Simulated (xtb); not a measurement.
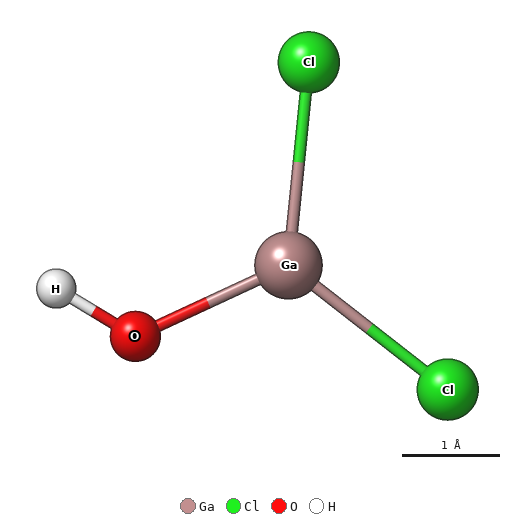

Figure 1. The structure (ball-and-stick view, seen on its broad side). Sticks mark near contacts.

Run report: GaHCl₂O, calculation of the molecule and its ions

GaHCl₂O (GaCl2(OH)), computed with GFN1-xTB (xtb 6.7.1).

The geometry was optimised with GFN1-xTB.

### Output
```
* xtb version 6.7.1
   ID    Z sym.   atoms
    1   31 Ga     1
    2   17 Cl     2, 3
    3    8 O      4
    4    1 H      5

           -------------------------------------------------
          |                Calculation Setup                |
           -------------------------------------------------

          program call               : xtb mol.xyz --acc 0.001 --input input.inp --gfn 1 --vipea
          coordinate file            : mol.xyz
          omp threads                :                     1

           -------------------------------------------------
          |                 G F N 1 - x T B                 |
           -------------------------------------------------

      * Hamiltonian:
        H0-scaling (s, p, d)           1.850000    2.250000    2.000000
        zeta-weighting                 0.000000
      * Dispersion:
        s8                             2.400000
        a1                             0.630000
        a2                             5.000000
        s9                             0.000000
      * Repulsion:
        kExp                           1.500000
        rExp                           1.000000
      * Coulomb:
        alpha                          2.000000
        third order                    atomic
        anisotropic                    false
      * Halogen bond correction:
        rad-scale                      1.300000
        damping                        0.440000

          ...................................................
          :                      SETUP                      :
          :.................................................:
          :  # basis functions                  36          :
          :  # atomic orbitals                  33          :
          :  # shells                           13          :
          :  # electrons                        24          :
          :  # halogen bonds                     2          :
          :  max. iterations                   250          :
          :  Hamiltonian                  GFN1-xTB          :
          :  restarted?                      false          :
          :  GBSA solvation                  false          :
          :  PC potential                    false          :
          :  electronic temp.          300.0000000     K    :
          :  accuracy                    0.0010000          :
          :  -> integral cutoff          0.5500000E+02      :
          :  -> integral neglect         0.1000000E-10      :
          :  -> SCF convergence          0.1000000E-08 Eh   :
          :  -> wf. convergence          0.2000000E-07 e    :
          :  Broyden damping             0.4000000          :
          :  net charge                          0          :
          :  unpaired electrons                  0          :
          ...................................................

 iter      E             dE          RMSdq      gap      omega  full diag
   1    -15.2595127 -0.152595E+02  0.551E+00    6.06       0.0  T
   2    -15.2648165 -0.530380E-02  0.328E+00    6.36       1.0  T
   3    -15.2647777  0.388033E-04  0.336E-01    6.34       1.0  T
   4    -15.2648753 -0.976000E-04  0.444E-02    6.33       1.0  T
   5    -15.2648803 -0.506196E-05  0.126E-02    6.33       3.5  T
   6    -15.2648805 -0.121983E-06  0.173E-03    6.33      25.8  T
   7    -15.2648805 -0.750026E-09  0.455E-04    6.33      98.3  T
   8    -15.2648805 -0.358071E-09  0.790E-05    6.33     565.8  T
   9    -15.2648805 -0.767031E-11  0.388E-06    6.33   11535.0  T
  10    -15.2648805 -0.159872E-13  0.136E-06    6.33   32844.8  T
  11    -15.2648805 -0.355271E-14  0.370E-09    6.33  100000.0  T
  12    -15.2648805  0.124345E-13  0.358E-10    6.33  100000.0  T

   *** convergence criteria satisfied after 12 iterations ***

         #    Occupation            Energy/Eh            Energy/eV
      -------------------------------------------------------------
         1        2.0000           -0.9166766             -24.9440
       ...           ...                  ...                  ...
         6        2.0000           -0.5103322             -13.8868
         7        2.0000           -0.5096140             -13.8673
         8        2.0000           -0.4855704             -13.2130
         9        2.0000           -0.4828267             -13.1384
        10        2.0000           -0.4771024             -12.9826
        11        2.0000           -0.4745489             -12.9131
        12        2.0000           -0.4680272             -12.7357 (HOMO)
        13                         -0.2353381              -6.4039 (LUMO)
        14                         -0.1241587              -3.3785
        15                         -0.1224477              -3.3320
        16                         -0.0612208              -1.6659
        17                         -0.0567947              -1.5455
       ...                                ...                  ...
        33                          0.6948787              18.9086
      -------------------------------------------------------------
                  HL-Gap            0.2326890 Eh            6.3318 eV
             Fermi-level           -0.3516826 Eh           -9.5698 eV

 SCC (total)                   0 d,  0 h,  0 min,  0.008 sec
 SCC setup                      ...        0 min,  0.000 sec (  1.329%)
 Dispersion                     ...        0 min,  0.000 sec (  0.402%)
 classical contributions        ...        0 min,  0.000 sec (  0.263%)
 integral evaluation            ...        0 min,  0.002 sec ( 25.178%)
 iterations                     ...        0 min,  0.003 sec ( 33.331%)
 molecular gradient             ...        0 min,  0.003 sec ( 37.250%)
 printout                       ...        0 min,  0.000 sec (  2.062%)

         :::::::::::::::::::::::::::::::::::::::::::::::::::::
         ::                     SUMMARY                     ::
         :::::::::::::::::::::::::::::::::::::::::::::::::::::
         :: total energy             -15.219649868120 Eh    ::
         :: gradient norm              0.000017893529 Eh/a0 ::
         :: HOMO-LUMO gap              6.331790919203 eV    ::
         ::.................................................::
         :: SCC energy               -15.264880469562 Eh    ::
         :: -> electrostatic           0.051494943644 Eh    ::
         :: repulsion energy           0.046837292650 Eh    ::
         :: dispersion energy         -0.001606691207 Eh    ::
         :: halogen bond corr.         0.000000000000 Eh    ::
         :: add. restraining           0.000000000000 Eh    ::
         :: total charge               0.000000000000 e     ::
         :::::::::::::::::::::::::::::::::::::::::::::::::::::

           -------------------------------------------------
          |        vertical delta SCC IP calculation        |
           -------------------------------------------------

 iter      E             dE          RMSdq      gap      omega  full diag
   1    -14.6916389 -0.146916E+02  0.313E+00    6.33       0.0  T
   2    -14.6697152  0.219237E-01  0.253E+00    6.42       1.0  T
   3    -14.6554063  0.143089E-01  0.328E+00    6.19       1.0  T
   4    -14.6896688 -0.342625E-01  0.148E+00    6.24       1.0  T
   5    -14.6940671 -0.439838E-02  0.103E+00    6.30       1.0  T
   6    -14.6936790  0.388181E-03  0.982E-01    6.37       1.0  T
   7    -14.6923106  0.136840E-02  0.113E+00    6.29       1.0  T
   8    -14.6990854 -0.677481E-02  0.260E-01    6.34       1.0  T
   9    -14.6989898  0.955915E-04  0.287E-01    6.34       1.0  T
  10    -14.6994826 -0.492862E-03  0.691E-02    6.35       1.0  T
  11    -14.6995189 -0.362323E-04  0.136E-02    6.35       3.3  T
  12    -14.6995202 -0.138898E-05  0.490E-03    6.35       9.1  T
  13    -14.6995204 -0.111907E-06  0.951E-04    6.35      47.0  T
  14    -14.6995204 -0.264282E-08  0.721E-04    6.35      62.0  T
  15    -14.6995204 -0.246311E-08  0.137E-04    6.35     327.1  T
  16    -14.6995204 -0.840821E-10  0.500E-05    6.35     894.1  T
  17    -14.6995204 -0.128679E-10  0.240E-06    6.35   18627.3  T
  18    -14.6995204 -0.159872E-13  0.219E-06    6.35   20434.9  T
  19    -14.6995204 -0.142109E-13  0.346E-08    6.35  100000.0  T
  20    -14.6995204  0.124345E-13  0.755E-09    6.35  100000.0  T
     SCC iter.                  ...        0 min,  0.004 sec
     gradient                   ...        0 min,  0.003 sec
------------------------------------------------------------------------
empirical IP shift (eV):    4.8455
delta SCC IP (eV):   10.5387
------------------------------------------------------------------------
           -------------------------------------------------
          |        vertical delta SCC EA calculation        |
           -------------------------------------------------

 iter      E             dE          RMSdq      gap      omega  full diag
   1    -15.3890844 -0.153891E+02  0.427E+00    2.95       0.0  T
   2    -15.3966263 -0.754191E-02  0.262E+00    3.04       1.0  T
   3    -15.3987927 -0.216646E-02  0.646E-01    2.73       1.0  T
   4    -15.3992836 -0.490891E-03  0.164E-01    2.80       1.0  T
   5    -15.3993436 -0.599504E-04  0.676E-02    2.85       1.0  T
   6    -15.3993449 -0.132288E-05  0.195E-02    2.86       2.3  T
   7    -15.3993451 -0.254240E-06  0.886E-04    2.85      50.5  T
   8    -15.3993451 -0.173135E-08  0.269E-04    2.85     166.2  T
   9    -15.3993451 -0.459277E-09  0.668E-05    2.85     669.0  T
  10    -15.3993451 -0.220979E-10  0.101E-05    2.85    4443.8  T
  11    -15.3993451 -0.714095E-12  0.327E-06    2.85   13657.1  T
  12    -15.3993451 -0.444089E-13  0.396E-07    2.85  100000.0  T
  13    -15.3993451 -0.106581E-13  0.611E-08    2.85  100000.0  T
  14    -15.3993451  0.106581E-13  0.126E-09    2.85  100000.0  T
     SCC iter.                  ...        0 min,  0.003 sec
     gradient                   ...        0 min,  0.003 sec
------------------------------------------------------------------------
empirical EA shift (eV):    4.8455
delta SCC EA (eV):   -1.1865
------------------------------------------------------------------------
           -------------------------------------------------
          |                Property Printout                |
           -------------------------------------------------

    * Orbital Energies and Occupations

         #    Occupation            Energy/Eh            Energy/eV
      -------------------------------------------------------------
         1        2.0000           -0.7076462             -19.2560
         2        2.0000           -0.7007371             -19.0680
         3        2.0000           -0.5425398             -14.7633
         4        2.0000           -0.4002830             -10.8923
         5        2.0000           -0.3582284              -9.7479
         6        2.0000           -0.3202255              -8.7138
         7        2.0000           -0.3140100              -8.5446
         8        2.0000           -0.3052613              -8.3066
         9        2.0000           -0.3000179              -8.1639
        10        2.0000           -0.2926304              -7.9629
        11        2.0000           -0.2924770              -7.9587
        12        2.0000           -0.2869494              -7.8083
        13        1.0000           -0.0354088              -0.9635 (HOMO)
        14                          0.0694459               1.8897 (LUMO)
        15                          0.0745635               2.0290
        16                          0.1520578               4.1377
        17                          0.1532222               4.1694
        18                          0.1591333               4.3302
        19                          0.1618541               4.4043
        20                          0.1624877               4.4215
        21                          0.1663003               4.5253
        22                          0.1669623               4.5433
        23                          0.1684174               4.5829
        24                          0.1858811               5.0581
       ...                                ...                  ...
        33                          0.8935838              24.3157
      -------------------------------------------------------------
                  HL-Gap            0.1048547 Eh            2.8532 eV
             Fermi-level           -0.0720803 Eh           -1.9614 eV

  Mulliken/CM5 charges         n(s)   n(p)   n(d)
     1Ga    0.24160  0.25540   1.320  0.965  0.473
     2Cl   -0.40958 -0.39944   1.887  5.473  0.049
     3Cl   -0.44804 -0.43864   1.891  5.507  0.050
     4O    -0.64154 -0.84992   1.659  4.983  0.000
     5H     0.25756  0.43260   0.742  0.000  0.000

Wiberg/Mayer (AO) data.
largest (>0.10) Wiberg bond orders for each atom

 ---------------------------------------------------------------------------
     #   Z sym  total        # sym  WBO       # sym  WBO       # sym  WBO
 ---------------------------------------------------------------------------
     1  31 Ga   3.123 --     2 Cl   1.047     4 O    1.025     3 Cl   0.986
     2  17 Cl   1.178 --     1 Ga   1.047
     3  17 Cl   1.121 --     1 Ga   0.986
     4   8 O    2.012 --     1 Ga   1.025     5 H    0.891
     5   1 H    0.991 --     4 O    0.891
 ---------------------------------------------------------------------------

Topologies differ in total number of bonds
Writing topology from bond orders to xtbtopo.mol

 dipole moment from electron density (au)
     X       Y       Z
  -1.6181  -1.3363   0.3043  total (Debye):    5.390

           -------------------------------------------------
          | TOTAL ENERGY              -15.354114544315 Eh   |
          | GRADIENT NORM               0.157717408767 Eh/α |
          | HOMO-LUMO GAP               2.853241208233 eV   |
           -------------------------------------------------

------------------------------------------------------------------------
------------------------------------------------------------------------
 total:
 *  cpu-time:     0 d,  0 h,  0 min,  0.033 sec
 * ratio c/w:     1.000 speedup
 SCF:
 *  cpu-time:     0 d,  0 h,  0 min,  0.024 sec
 * ratio c/w:     1.000 speedup
```

### Standard error
```
normal termination of xtb
```

This output came from the following input.

### Input file (mol.xyz)
```
5
start
Ga     0.30653500     0.29153200    -0.06224200
Cl     2.38960300     0.32821000    -0.25249800
Cl    -0.86529400     2.04529300    -0.16761100
O     -0.44367000    -1.26798100     0.19135800
H     -1.38717400    -1.39707400     0.29099400
```

### File input.inp
```
$chrg 0
$spin 0
$end
```

Command:
```bash
xtb mol.xyz --acc 0.001 --input input.inp --gfn 1 --vipea | tee mol.out
```

### Results in brief

```csv
quantity,value
outcome,converged
electrons treated,24
total energy,−15.219650 hartree
dispersion energy,−0.001607 hartree
basis functions,36
hardware,"1 thread of Intel Xeon @ 2.70GHz, 189 GiB of memory available, shared host"
peak memory,0.073 GiB
```
